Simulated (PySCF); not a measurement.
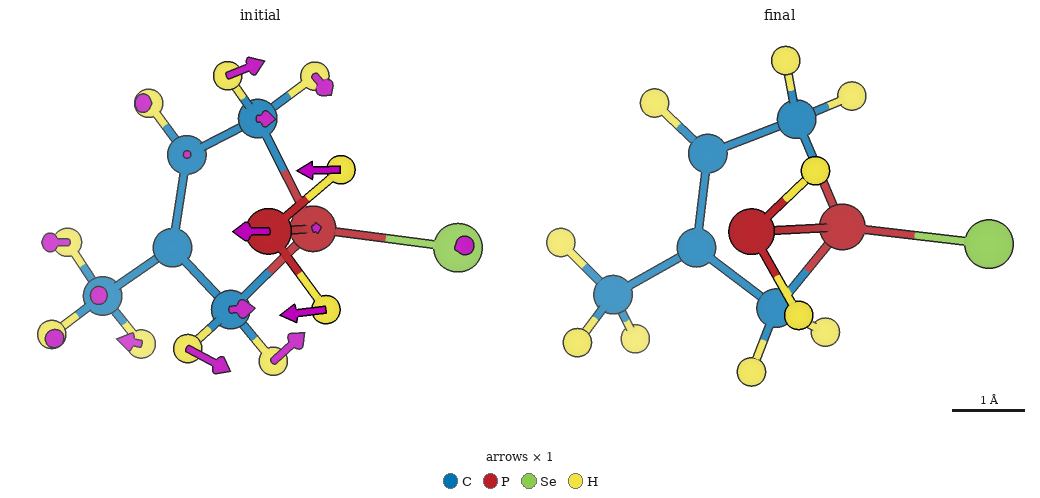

The structure of C5H10P2Se before (left) and after (right) a relaxation, at one scale. The purple arrows give the displacements, at their true length.

Style: ball-and-stick. Shown from a free direction.

The start comes from GFN2-xTB. Its atoms were then displaced at random by about 0.01 Å.

Theory: PBE0-D3(BJ)/def2-SVP geometry optimisation, gas phase in PySCF. 

**Describe what moved and what it gained.**

Over 15 geometry steps the energy falls by 5.75 kcal/mol. The largest move after the best rigid fit is that of an H atom, 0.84 Å. Largest moves by element: H 0.84 Å, Se 0.65 Å, P 0.62 Å, C 0.46 Å. Some distances before and after: H–P 1.382 → 1.428 Å, C–C 1.453 → 1.499 Å, P–P 2.189 → 2.229 Å, C–C 1.524 → 1.491 Å. Among the angles between lasting bonds that change: P–P–C 105.8° → 100.8°, C–P–Se 114.7° → 119.1°, C–P–P 105.4° → 101.5°. Among other motions, torsion angles change about C–P by about 30°, C–P by about 30°, C–C by about 25°. The run took 9.9 min on 1 thread of Arm Neoverse N1, on a shared host.
